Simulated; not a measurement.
**C$_{2}$H$_{10}$GaP (SMILES [CH3][GaH-]([CH3])[PH3+]): density, localisation and related maps**

Input

```
crystal:
  periodic: [false, false, false]
  atoms:
    - {symbol: C, position_ang: [-1.033522, 1.129665, -1.319827]}
    - {symbol: Ga, position_ang: [-0.345348, 0.611721, 0.473934]}
    - {symbol: C, position_ang: [1.579598, 0.899034, 0.887767]}
    - {symbol: P, position_ang: [-0.302207, -1.953263, 0.155084]}
    - {symbol: H, position_ang: [-0.339776, 0.857185, -2.118894]}
    - {symbol: H, position_ang: [-1.158053, 2.216174, -1.353253]}
    - {symbol: H, position_ang: [-2.007183, 0.685090, -1.537298]}
    - {symbol: H, position_ang: [-1.372769, 0.543587, 1.682601]}
    - {symbol: H, position_ang: [1.743964, 1.959963, 1.098733]}
    - {symbol: H, position_ang: [1.905357, 0.339457, 1.767362]}
    - {symbol: H, position_ang: [2.223427, 0.631316, 0.046402]}
    - {symbol: H, position_ang: [0.109257, -2.768974, 1.230714]}
    - {symbol: H, position_ang: [0.492153, -2.554530, -0.846061]}
    - {symbol: H, position_ang: [-1.507799, -2.625623, -0.138464]}
basis:
  gaussian: {orbitals: def2-TZVPP}
hamiltonian: {xc: pbe0, dispersion: d4}
output: {orbitals: {seedname: orbitals}}
```

Launched as:

```sh
dft run in.yaml --threads 4 --pin off --events-out ev --progress --plain --max-ram 11315MiB
```

Geometry: PBE0-D4/def2-TZVP.

Method: RKS PBE0-D4/def2-TZVPP.

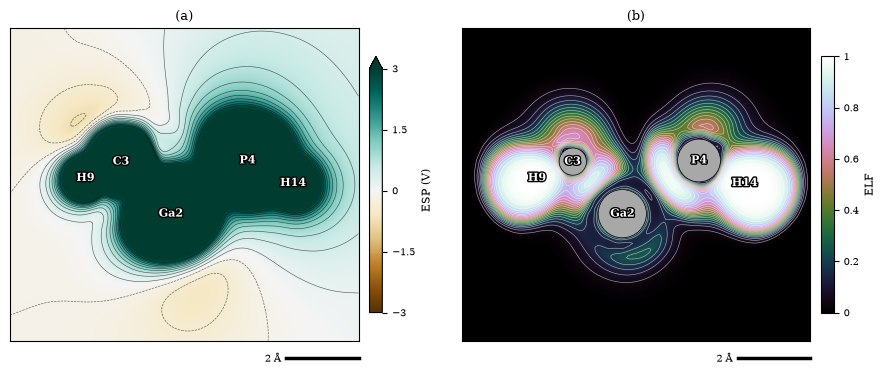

Figure 1. (a) electrostatic potential; (b) electron localisation function on the plane of atoms Ga2, P4 and H14. Grey discs cover the atomic cores in the ELF map.

### What does the map show?

- The section cuts through Ga, C, P and H sites.
- C–Ga (1.99 Å): the ELF peaks at about 0.90 in the valence shell of C, 0.7 Å from its nucleus, and is about 0.55 at the midpoint.
- Ga–P (2.59 Å): the ELF peaks at about 1 in the valence shell of P, 1.0 Å from its nucleus, and is about 0.70 at the midpoint.
- C–H (1.09 Å): the ELF climbs to about 1 towards the hydrogen, as it does in any bond to H: an ordinary covalent bond to hydrogen.
- P–H (1.41 Å): the ELF climbs to about 1 towards the hydrogen.
- In this plane, outside the dense part of the molecule, the potential is most negative (−0.7 V) near C3.

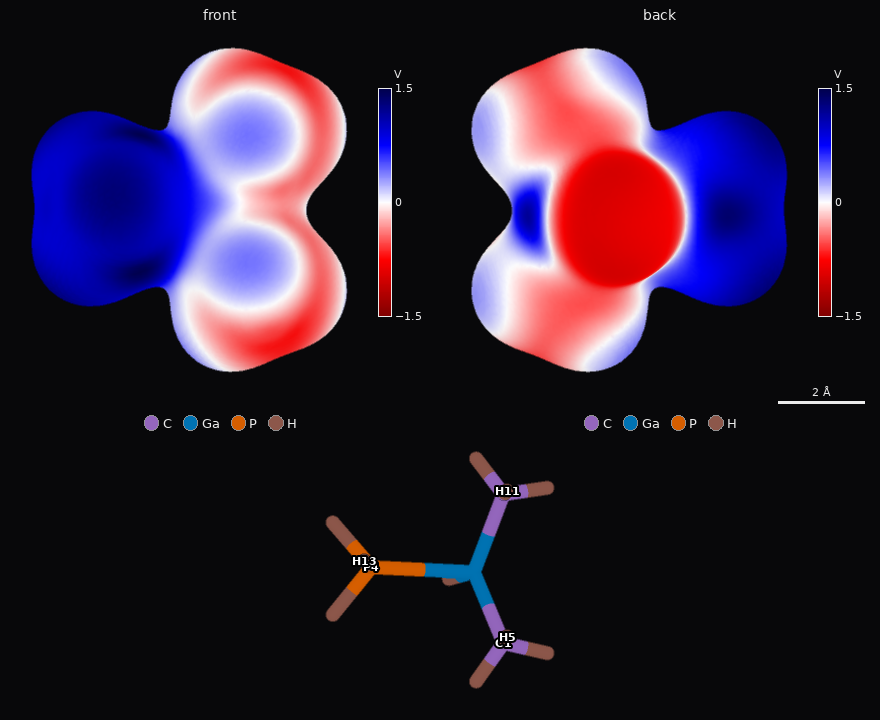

Figure 2. The electrostatic potential painted on the density surface at 0.002 e/bohr³, seen from the front and from behind; red is negative and blue positive. The bare structure is drawn below in the same view.

### Where is the surface potential most negative and most positive?

The most negative region (about −1.0 V, or −23 kcal/mol for a unit charge) lies over H8, the most positive (about +1.4 V, or +32 kcal/mol for a unit charge) over P4.

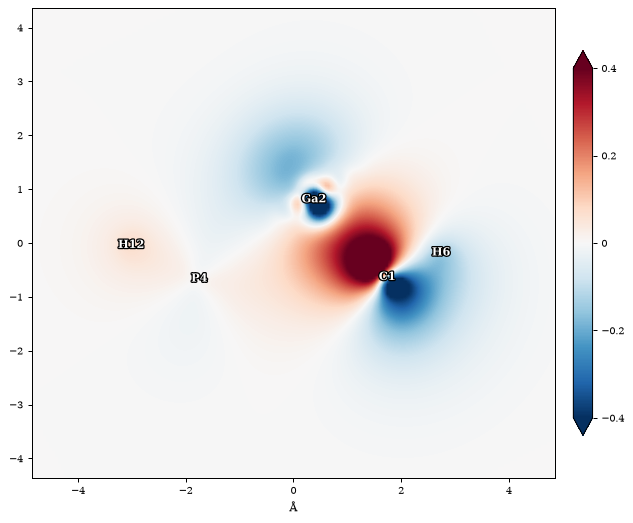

Figure 3. The HOMO on the plane of atoms Ga2, P4 and H12 (values in Å⁻³ᐟ²; the overall sign is arbitrary).

### Describe this orbital and give its energy.

By Hirshfeld shares it lies mainly on C1 (about 30 %), C3 (about 30 %) and Ga2 (about 25 %). Its energy is −7.14 eV.

The PBE0-D4/def2-TZVPP single point behind this (14 atoms in its input) took 4.8 s on 4 threads of Arm Neoverse V1. The host was shared with other jobs. The program was a development build.
